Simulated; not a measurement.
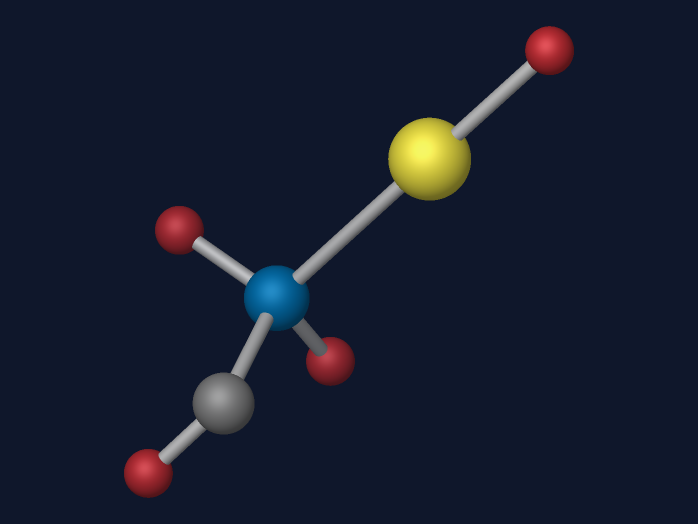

Ball-and-stick drawing of a structure. Every bond is drawn as one stick, whatever its order. Colours: oxygen grey, carbon blue, zinc yellow, hydrogen red.

The geometry was computed by an optimisation with PBE0-D4/def2-TZVP. No frequency run is at hand to confirm it as a minimum.

**Which formula does it have?**

CH₄OZn, 7 atoms: 1 carbon, 4 hydrogen, 1 oxygen and 1 zinc.

**How many sets of symmetry-equivalent atoms are there?**

6: 1 O, 1 C, 1 Zn, 1 H, 2 H, 1 H.

The parts below concern this one geometry. Atoms keep their numbers from picture to picture.

**Geometry**

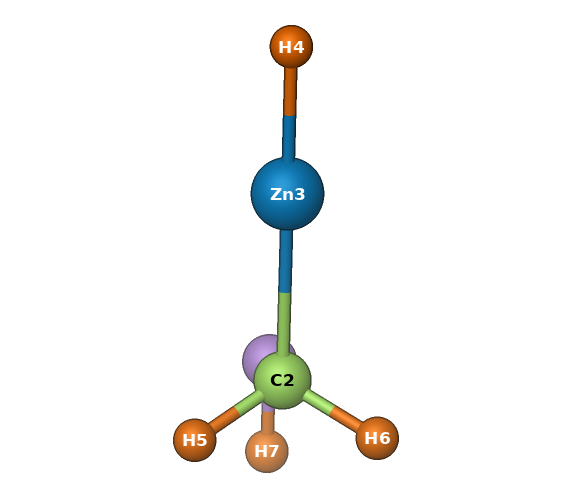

O1 lies behind C2. The molecule seen nearly along the C2–O1 bond, C2 in front. Atoms fade into the background with distance from the viewer. No frequency run is at hand to confirm it as a minimum.

**What is the torsion angle Zn3–C2–O1–H7? The sign is positive where the front bond must turn clockwise to cover the back bond.**

180°, antiperiplanar (anti).

**Electronic properties**

No frequency run is at hand to confirm it as a minimum. Properties computed with RKS B3LYP-D4/def2-TZVPP.

**Give the dispersion correction at this level.**

−14.4 kJ/mol.

**Dipole moment**

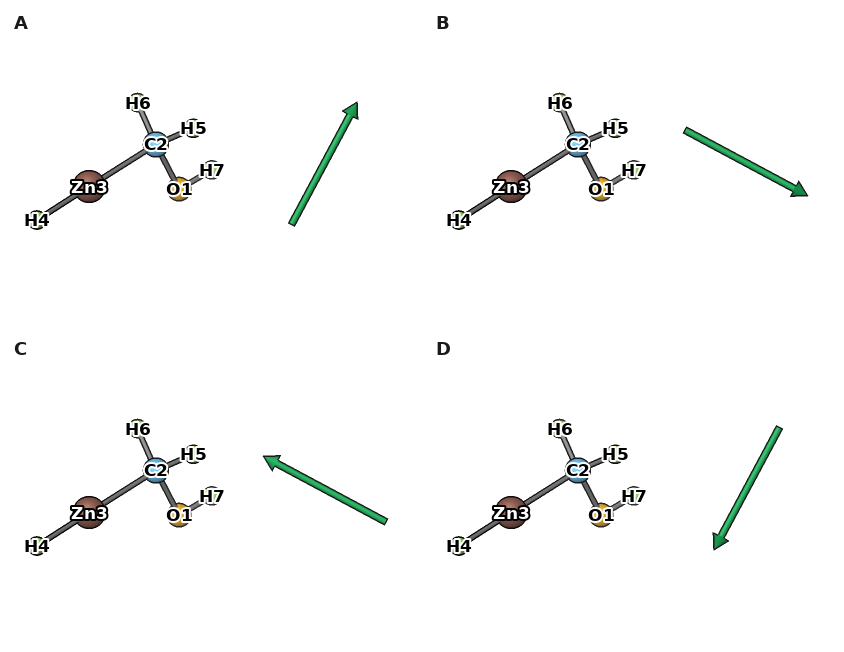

The same molecule four times, each with an arrow. No frequency run is at hand to confirm it as a minimum. Method: RKS PBE0-D4/def2-TZVP.

**Which arrow points along the dipole moment, from the negative to the positive end?**

A. The dipole moment is 1.83 D; it points from the side of H4 to the side of H5, H6 (the outermost atoms at the two ends).

**Charges**

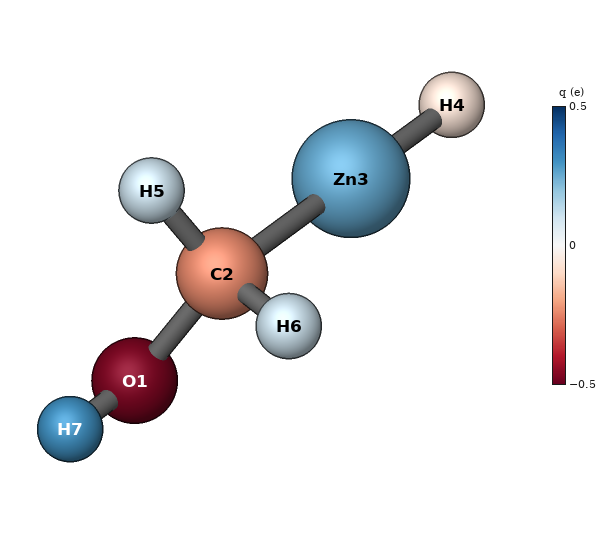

Atoms are coloured by their Mulliken charges. No frequency run is at hand to confirm it as a minimum. Method: RKS PBE0-D4/def2-TZVP.

**Which atom carries the highest charge (most positive or least negative)?**

H7 (0.30 e).

**And the lowest?**

O1 (−0.47 e).

List the Mulliken charges.

```json
{"atom": "O1", "value (e)": "−0.47"}
{"atom": "C2", "value (e)": "−0.24"}
{"atom": "Zn3", "value (e)": "0.26"}
{"atom": "H4", "value (e)": "−0.06"}
{"atom": "H5", "value (e)": "0.10"}
{"atom": "H6", "value (e)": "0.10"}
{"atom": "H7", "value (e)": "0.30"}
```

Mulliken values depend strongly on the basis set and can even reverse the polarity of a bond.

Wall times with 7 atoms in the input: B3LYP-D4/def2-TZVPP, 2.3 s; PBE0-D4/def2-TZVP, 18 s. They ran on 2 threads of Arm Neoverse V2. Launch command: `dft run in.yaml --threads 2 --pin off --events-out ev --progress --plain --max-ram 4352MiB`. This isn't a like-for-like benchmark. The hosts were shared, so the times are rough. The program was a development build.
